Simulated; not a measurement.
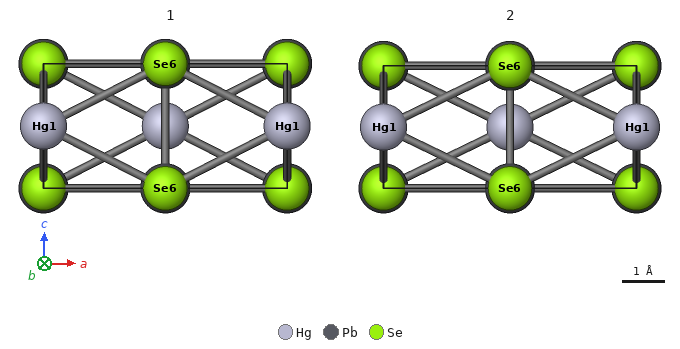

Two geometries of crystalline HgPb₂Se₃ (built on the SrCu2O3-65 type type), drawn at one scale. One is the start of a relaxation, the other its converged end. The picture is a ball-and-stick view of the conventional cell (2 times the calculation's cell), seen along the b axis. Lengths and directions refer to the drawn axes.

All numbers below come from DFT, r2SCAN+rVV10, plane waves, PAW. (plane-wave cutoff 500 eV; k-point mesh 4 × 4 × 8; occupations fermi dirac; smearing width 0.03 eV; no spin polarisation; cell and atoms relaxed; force threshold 0.01 eV/Å; at most 120 steps)

### Which one is relaxed?

Structure 2 is the relaxed one. The largest moves relative to the cell, 0.18 Å, are those of Se atoms. Largest moves by element: Se 0.18 Å, Pb 0.09 Å. Hg stays in place. Cell: a 5.824 → 6.049 Å (+3.9 %), b 17.692 → 18.348 Å (+3.7 %), c 2.977 → 2.927 Å (−1.7 %). Volume +5.9 %. Among the contacts that change: Hg–Se 3.264 → 3.515 Å, Pb–Se 2.913 → 3.031 Å, Hg–Se 3.270 → 3.360 Å, Pb–Pb 2.977 → 2.927 Å. Bond angles that change, for instance: Pb–Se–Pb 88.5° → 93.7°, Se–Pb–Se 91.5° → 86.3°, Se–Pb–Se 88.5° → 93.7°. The space group stays Cmmm (No. 65). After 5 accepted moves (6 points after the start) the energy has fallen by 0.196 eV per cell of the calculation. The largest force component goes from 0.099 to 0.00038 eV/Å. Pressure: 2.67 GPa at the start and 0.01 GPa at the end. The SCF was repeated once at an unchanged geometry on a basis and grid sized afresh for the cell, which shifted the energy by 1.2 meV per cell of the calculation at most. Cost: 2.9 min on 2 threads of Intel(R) Xeon(R) Platinum 8488C (Sapphire Rapids) (shared host), peak memory 1.5 GiB.
